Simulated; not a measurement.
Input file:

```
crystal:
  periodic: [false, false, false]
  atoms:
    - {symbol: Si, position_ang: [-0.652359, -0.901006, -0.059252]}
    - {symbol: Si, position_ang: [1.169609, 1.376039, -1.534748]}
    - {symbol: F, position_ang: [0.820711, -0.612599, -0.748876]}
    - {symbol: H, position_ang: [2.527741, 1.322764, -0.853093]}
    - {symbol: H, position_ang: [1.679345, 0.709513, -2.801456]}
    - {symbol: H, position_ang: [-0.625821, -2.358736, 0.200372]}
    - {symbol: H, position_ang: [-1.656286, -0.562572, -1.090112]}
    - {symbol: C, position_ang: [-0.789032, 0.103898, 1.481772]}
    - {symbol: H, position_ang: [0.028920, -0.121096, 2.169808]}
    - {symbol: H, position_ang: [-0.770932, 1.170177, 1.248727]}
    - {symbol: H, position_ang: [-1.731896, -0.126381, 1.986857]}
basis:
  gaussian: {orbitals: def2-TZVPP}
hamiltonian: {xc: pbe0, dispersion: d4}
output: {orbitals: {seedname: orbitals}}
```

Command:

```sh
dft run in.yaml --threads 4 --pin off --events-out ev --progress --plain --max-ram 9574MiB
```

The product side of a reaction path; geometry: PBE0-D4/def2-TZVP.

Level of theory: RKS PBE0-D4/def2-TZVPP.

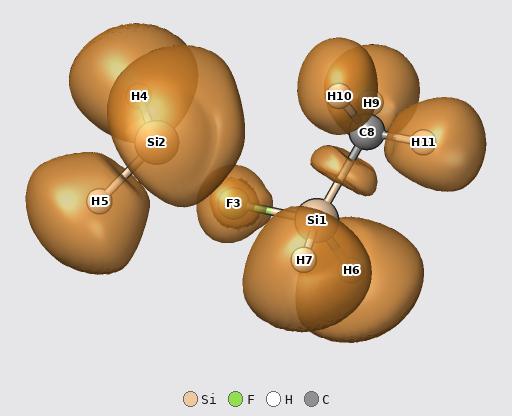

CH5FSi···H2Si. Isosurface of the electron localisation function at 0.8 (orange), seen across its widest extent. Core shells and regions of very low density are left out.

Where are the electrons localised?

The surface consists of one region between bonded C–Si atoms (shared pairs), seven regions around hydrogen nuclei, one lobe on Si, pointing away from the bonds (lone pairs) and one region wrapped around F (its lone pairs, merged into a ring or cap). Along the contacts the grid gives the following. Si2···F3 (2.17 Å): the ELF peaks at about 0.85 in the valence shell of F, 0.6 Å from its nucleus, and is about 0.25 at the midpoint. Si–F (1.65 Å): the ELF peaks at about 0.85 in the valence shell of F, 0.6 Å from its nucleus, and is about 0.50 at the midpoint.

The PBE0-D4/def2-TZVPP run behind this (11 atoms in its input) took 2 s of wall time on 4 threads of Arm Neoverse V2. The host was shared with other jobs. The program was a development build.
